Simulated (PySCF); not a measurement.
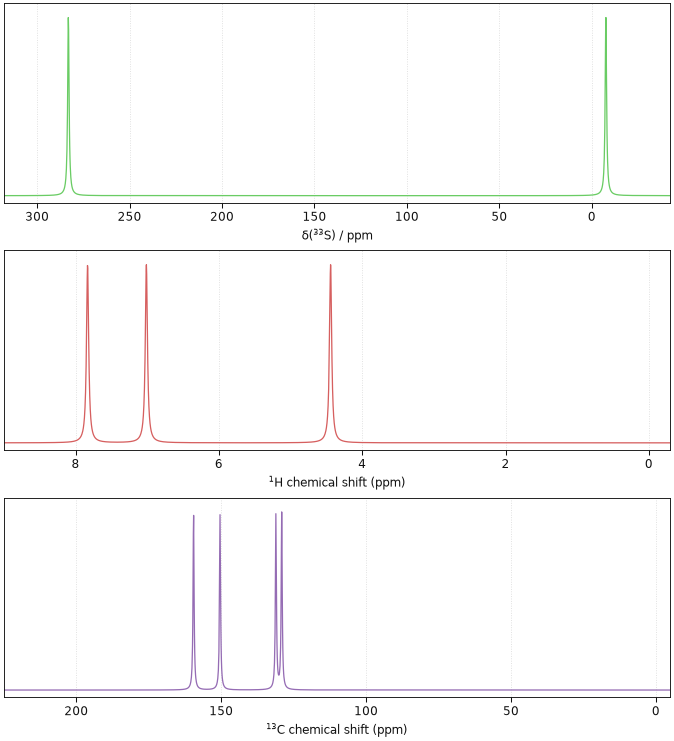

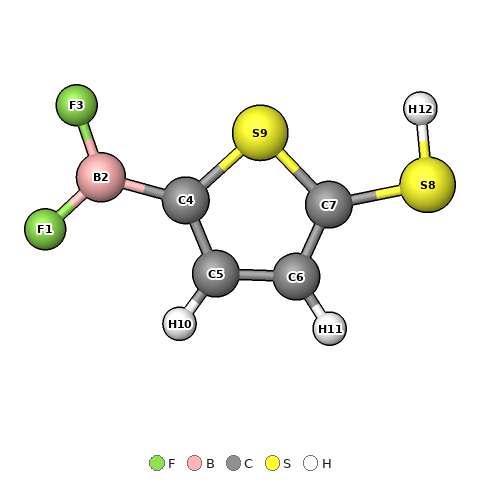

Spectrum and numbered structure of C₄H₃BF₂S₂, SMILES FB(F)c1ccc(S)s1. GIAO shifts, PBE0/pcSseg-1 in PySCF 2.14.0, at a GFN2-xTB geometry (no frequency check), against CS₂ for ³³S, TMS for ¹H and TMS for ¹³C computed at the same level. Gas phase, fully decoupled, line heights follow the number of nuclei, widths are arbitrary (no quadrupolar broadening); values of one conformer, averaged over nuclei that symmetry or rotation about single bonds exchange, these motions taken as fast; other conformers aren't averaged in. Protons on N, O or S are those of the isolated molecule, without hydrogen bonds to neighbours or exchange.

### Which atoms give which ³³S line?

```csv
δ (ppm),nuclei,atoms
283.1,1,S9
−7.6,1,S8
```

### Which atoms give which ¹H line?

| δ (ppm) | nuclei | atoms |
| --- | --- | --- |
| 7.83 | 1 | H10 |
| 7.01 | 1 | H11 |
| 4.44 | 1 | H12 |

### Assign the ¹³C signals to the numbered atoms.

```csv
δ (ppm),nuclei,atoms
159.5,1,C7
150.4,1,C5
131.1,1,C4
129.1,1,C6
```

The order of signals that lie close, as those under 2 ppm apart, is within the error of the method.

Caveats: the tight-binding geometry is rougher than a DFT one and adds to the error.

Run time: the PBE0/pcSseg-1 NMR shielding run behind this (12 atoms in its input) took 47 s of wall time on one thread of Arm Neoverse N1, with a peak memory of 0.81 GiB. The host was shared, so the time is rough.
